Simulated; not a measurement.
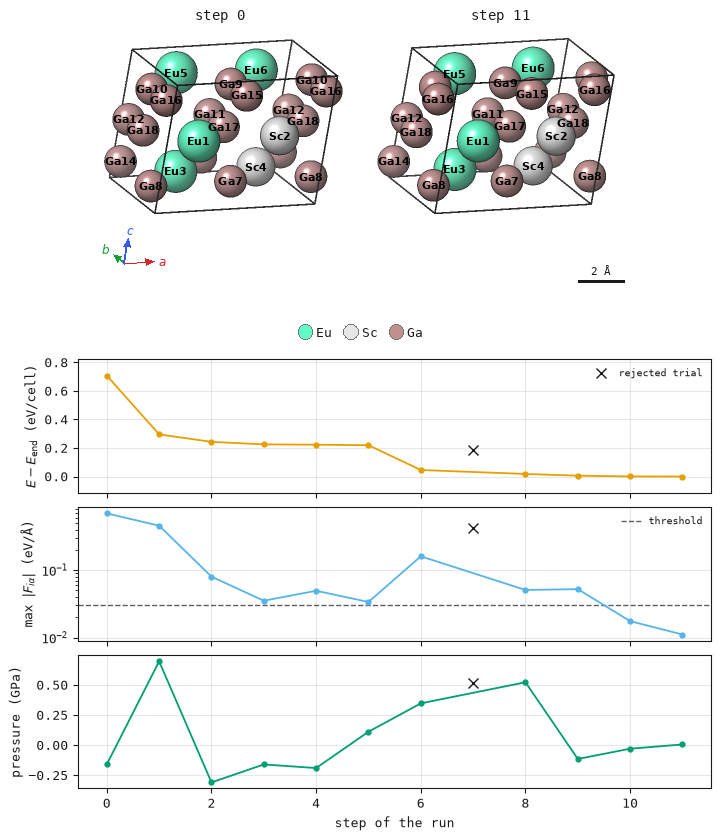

First and last geometry of a relaxation of solid Eu₂ScGa₆ (a generated structure, set up in P1), with the history of the run. A spheres-only model of the cell of the calculation (origin shifted), seen slightly off an axis.

Computed with an electronic-structure code, DFT PBEsol, scalar-relativistic, plane waves, PAW.

Input
```yaml
crystal:
  lattice:
    - [0.0, 0.0, 7.26275817]
    - [-6.5438945449, 3.7781192769, 0.0]
    - [1.0e-10, -7.556238554, 0.0]
  atoms:
    - { symbol: Eu, position: [0.0003959577, 0.333189473, 0.6645547945], spin: 6.0 }
    - { symbol: Sc, position: [0.5047875622, 0.3354332627, 0.669362182] }
    - { symbol: Eu, position: [-0.0015424491, 0.6711983147, 0.3335039798], spin: 6.0 }
    - { symbol: Sc, position: [0.4987318801, 0.6685275496, 0.3326226004] }
    - { symbol: Eu, position: [4.26952e-05, 0.0047102552, 0.0104817798], spin: 6.0 }
    - { symbol: Eu, position: [0.5006014272, -0.0024249527, -0.00349271], spin: 6.0 }
    - { symbol: Ga, position: [0.2443389923, 0.3313122299, 0.3336011306] }
    - { symbol: Ga, position: [0.7478548971, 0.3325188229, 0.3320978227] }
    - { symbol: Ga, position: [0.2474326164, 0.6656966113, -0.0003352229] }
    - { symbol: Ga, position: [0.7520645419, 0.6627446175, -0.0026246001] }
    - { symbol: Ga, position: [0.2569096185, 0.0003984199, 0.6667372497] }
    - { symbol: Ga, position: [0.7504377526, -0.0013944067, 0.6654884538] }
    - { symbol: Ga, position: [0.2485895538, -0.0003459512, 0.3316632502] }
    - { symbol: Ga, position: [0.749066635, 0.0083927039, 0.3342924272] }
    - { symbol: Ga, position: [0.2535227525, 0.3387388255, 0.0021375424] }
    - { symbol: Ga, position: [0.7496037076, 0.3357242308, 1.6544e-05] }
    - { symbol: Ga, position: [0.2473986579, 0.66205453, 0.6661111343] }
    - { symbol: Ga, position: [0.7463502957, 0.6716514285, 0.6726737476] }
basis:
  ecutwfc: 420
kpoints:
  mp_grid: { grid: [4, 3, 3] }
hamiltonian:
  xc: pbesol
scf:
  occupations: { method: gaussian, width: 0.05 }
  lower_state_search: "off"
output:
  forces: true
  stress: true
  eigenvalues: true
  populations: true
  hubbard: { sites: [{ species: Eu, l: f }] }
  write_density: true
  write_potential: true
  elf: true
  volumetric_format: npy
magnetization:
  spin_polarized: true
relax:
  adjacent_minimum: "off"
  f_tol: 0.03
  max_steps: 45
  cell: { stress_tol: 0.2 }
checkpoint:
  read: start.run
  write: ck
  compress: false
  write_wavefunctions: false
  write_every: 100000
```

Command:
```bash
dft run input.yaml --threads 8 --pin off --max-ram 14336MiB --backend cpu --events-out ev --progress --plain --runs-dir out
```

Question: What do the curves and the structures tell?

Answer: The run was cut off at its time limit before the relaxation converged, so the last structure is only a point on the way. The atom that moves furthest relative to the cell is Ga17 (0.36 Å roughly along +a). By element the largest moves are Ga 0.36 Å, Eu 0.14 Å, Sc 0.06 Å. The volume changes by −0.6 %, with a 7.263 → 7.096 Å (−2.3 %), b 7.556 → 7.618 Å (+0.8 %), c 7.556 → 7.621 Å (+0.9 %). Some distances before and after: Eu5–Ga13 3.040 → 3.369 Å, Sc2–Ga13 3.152 → 2.901 Å, Eu1–Ga17 3.060 → 3.311 Å, Sc4–Ga14 3.141 → 2.899 Å. Over 10 accepted moves (11 points after the start) the energy falls by 0.708 eV per cell of the calculation. Largest force component: 0.69 eV/Å at the start, 0.011 eV/Å at the end. Pressure: −0.16 GPa at the start and 0.01 GPa at the end. The line search rejected the trial step at point 7 of the run.

Limits of the set-up: 4f states are treated without a Hubbard U.

The PBEsol cell relaxation behind this (18 atoms in its input) was stopped at its time limit after 25 min of wall time on 8 threads of Arm Neoverse V1, with a peak memory of 3.4 GiB. The host was shared with other jobs. The program was a development build.
